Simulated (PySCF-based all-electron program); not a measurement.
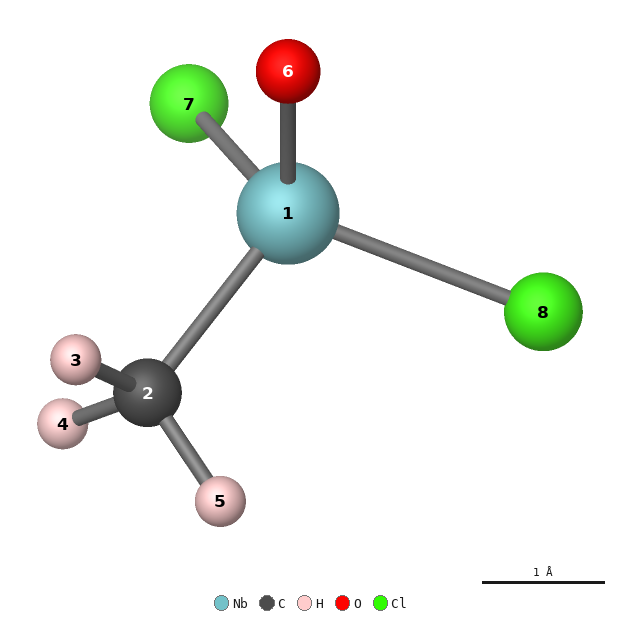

(Drawn from a calculation with PySCF-based all-electron program.)

The species is neutral and a spin singlet. Geometry: a fixed input geometry, not necessarily a minimum.

Which atoms are bonded, and how long are the bonds?

| bond | length (Å) |
| --- | --- |
| Nb1–C2 | 1.944 |
| Nb1–O6 | 1.710 |
| Nb1–Cl7 | 2.270 |
| Nb1–Cl8 | 2.270 |
| C2–H3 | 1.100 |
| C2–H4 | 1.100 |
| C2–H5 | 1.100 |
